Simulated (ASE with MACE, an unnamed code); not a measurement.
# Boundary energy of Σ13 (320)[001] symmetric tilt boundary in Si (56 atoms)

What is the boundary energy of this cell, counted against the bulk crystal, and how far does it hang on functional and mesh?

Calculated with the unnamed code: Kohn-Sham DFT, PBE, PAW (set soft_2), plane waves; cutoff 420 eV, fermi-dirac smearing of 0.025 eV. Cutoffs: 420 eV for PBE and PBEsol; 500 eV for r2SCAN.

**The cells**

The cell holds 56 atoms: 56 Si. Cell: a = 5.469 Å, b = 10.232 Å, c = 21.586 Å, α = 90.0°, β = 90.0°, γ = 74.5°. It derives from Si. The starting structure: Two grains of Si, one the mirror image of the other in the boundary plane, two boundaries a cell; of 6 trial joints (lateral shifts, openings, close atoms taken out) the lowest after a short relaxation with the MACE-MP-0b2 potential was kept (shift [0.0, 0.5] of the surface cell, opening 0.83 Å, one of each pair under 1.66 Å removed), then its atoms and the cell's length along the normal were relaxed with that potential. Lattice constants are starting values near those of PBE.

The bulk reference is Si8 in a cell of 8 atoms, 20.447 Å³ an atom.

The input of the single point on the relaxed cell:

```yaml
crystal:
  lattice:
    - [5.469, 0.0, 0.0]
    - [2.7345, 9.85938, 0.0]
    - [0.0, 0.0, 21.58622]
  atoms:
    - { symbol: Si, position: [0.30697, 0.19839, 0.98242] }
    - { symbol: Si, position: [0.65697, 0.01254, 0.00585] }
    - { symbol: Si, position: [0.55935, 0.8166, 0.03751] }
    - { symbol: Si, position: [0.97448, 0.66567, 0.05215] }
    [... 50 atom lines left out ...]
    - { symbol: Si, position: [0.95841, 0.7567, 0.50585] }
    - { symbol: Si, position: [0.30841, 0.57084, 0.48242] }
kpoints:
  mp_grid: { grid: [6, 3, 1] }
hamiltonian:
  xc: pbe
scf:
  occupations: { method: fermi_dirac, width: 0.025 }
output:
  forces: true
  stress: true
  populations: true
  dos:
    method: { smearing: { sigma: 0.08 } }
    de: 0.1
    projected:
      site_lists:
        Si: [Si]
        lower_grain: [... 28 sites ...]
        upper_grain: [... 28 sites ...]
  eigenvalues: true
  write_density: true
  write_potential: true
  volumetric_format: npy
```

```
                                            cell  formula                    k-mesh  relaxation steps  gain on relaxing (eV)  free energy, PBE (eV)  Kohn-Sham gap (eV)  time of its runs on this page
Sigma13 (320)[001] symmetric tilt boundary in Si     Si56  6×3×1 (relaxed on 3×2×1)                 4                   0.18             -35600.295                0.77                        3.9 min
                                         bulk Si      Si8                  10×10×10                 -                      -              -5086.481                   -                           10 s
```

The gap is that between the highest filled and lowest empty Kohn-Sham level; a dash marks none computed or no clear gap. Times come from shared hosts and are rough.

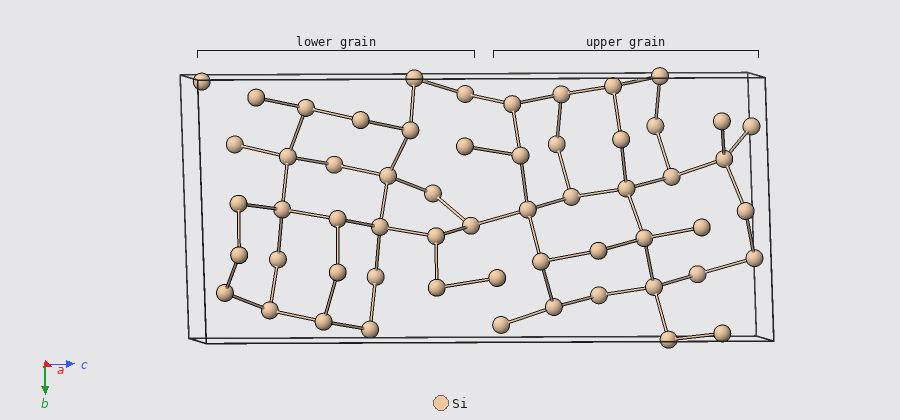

The relaxed cell. Bonds to atoms that aren't drawn are left out. Some periodic images of atoms are drawn too.

**Boundary energy**

The excess is the cell's free energy less 7 times that of the bulk cell. It is divided by twice the area, as the cell holds two boundaries, so the value is their mean, and they need not be alike (53.92 Å²), with 1 eV/Å² = 16.022 J/m².

| level | k-mesh | excess (eV) | boundary energy (J/m²) | per area (meV/Å²) |
| --- | --- | --- | --- | --- |
| PBE | 6×3×1 | 5.075 | 0.754 | 47.1 |
| PBE, denser mesh | 8×4×2 | 5.075 | 0.754 | 47.1 |
| r2SCAN | 6×3×1 | 5.826 | 0.866 | 54.0 |
| PBEsol | 6×3×1 | 4.990 | 0.741 | 46.3 |

Worked for the first row at PBE: (-35600.295) − 7 × (-5086.481) = 5.075 eV (from unrounded energies).

Then 5.075 / (2 × 53.92) × 16.022 = 0.754 J/m².

**Neighbours**

Bonds by pair of elements; cutoffs follow the first minimum of g(r), held within bounds set by covalent radii, and pairs that aren't listed don't count as bonded:

| pair A-B | cutoff (Å) | bonds | mean length (Å) | spread (Å) | shortest (Å) | B about A | A about B |
| --- | --- | --- | --- | --- | --- | --- | --- |
| Si-Si | 2.93 | 112 | 2.38 | 0.054 | 2.31 | 4 | 4 |

How many atoms have how many bonded neighbours:

| element | mean | 4 |
| --- | --- | --- |
| Si | 4 | 56 |

**Findings**

At PBE the boundary energy is 0.75 J/m². At the same geometries the levels give 0.74 (PBEsol) to 0.87 J/m² (r2SCAN) and the denser mesh leaves it within 0.01 J/m². Relaxing the atoms lowered it by 0.027 J/m² from the start (on the 3×2×1 mesh of the relaxation), and the farthest atom moved 0.09 Å. By these cutoffs every atom has the count of neighbours that is commonest for its element.

Limits: The cell edges were held, so the lattice is the typed one for every functional, and the length along the normal is the one that the machine-learned potential gave. Cell and bulk are sampled on unlike meshes, and the error grows with the number of atoms subtracted. The joint was picked among a few trials by a machine-learned potential, and a lower one may exist. In some runs the program notes that positions were snapped to a detected symmetry.

Measured cost of this study's runs, whether or not they are used above (unnamed code, Si), all on 4 threads of Intel Xeon Platinum 8375C at 2.90GHz (Ice Lake), shared host:

| run | level | atoms | k-mesh | cutoff | runs | wall time |
| --- | --- | --- | --- | --- | --- | --- |
| SCF | PBE | 56 | 3×2×1 | 420 eV | 1 | 12 s |
| relaxation of atoms | PBE | 56 | 3×2×1 | 420 eV | 1 | 44 s |
| SCF and DOS | PBE | 56 | 6×3×1 | 420 eV | 1 | 45 s |
| SCF | PBE | 8 | 10×10×10 | 420 eV | 2 | 2.1 to 2.2 s each |
| SCF | PBE | 56 | 8×4×2 | 420 eV | 1 | 73 s |
| SCF | r2SCAN | 56 | 6×3×1 | 500 eV | 1 | 42 s |
| SCF | r2SCAN | 8 | 10×10×10 | 500 eV | 1 | 3.9 s |
| SCF | PBEsol | 56 | 6×3×1 | 420 eV | 1 | 20 s |
| SCF | PBEsol | 8 | 10×10×10 | 420 eV | 1 | 2.2 s |

[Logs are printed without paths, hosts, clocks, repeated set-up lines and the standing remarks that a program may print on its own settings, such as how far it seeks lower states.]

[Hosts, paths, dates, database ids (printed as entryN), source tags and the programs' standing remarks are cut or masked in the printed files.]
